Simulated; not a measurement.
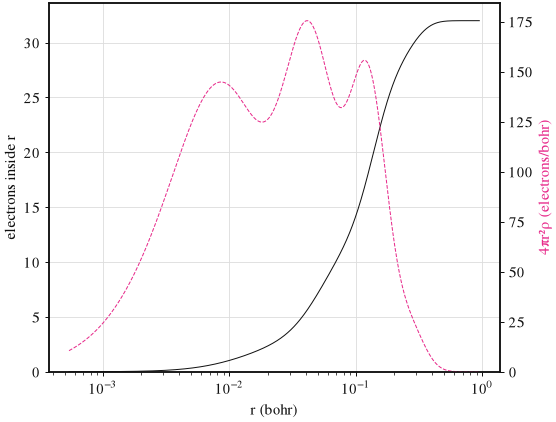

System: the neptunium ion Np⁶¹⁺, configuration [Ar] 3d10 4s2 4p1 4f1 (4p1/2: 1, 4f5/2: 1). Method: Dirac Kohn-Sham, RPBE, spin-unpolarised, spherical densities, finite nucleus; computed with the in-house radial solver.

The plot shows the number of electrons inside radius r (solid) and the radial density 4πr²ρ (dashed).

Describe it and give its main numbers.

The count levels off at 32 electrons. Half of them lie within 0.112 bohr, 90 % within 0.249 bohr and 99 % within 0.410 bohr. The radial density has minima at 0.0180 and 0.0761 bohr, where the count stands at 2.1 and 10.9; these part the shells that the density resolves.

Time and hardware: the run behind this took 0.08 s of wall time on one thread (processor not recorded).
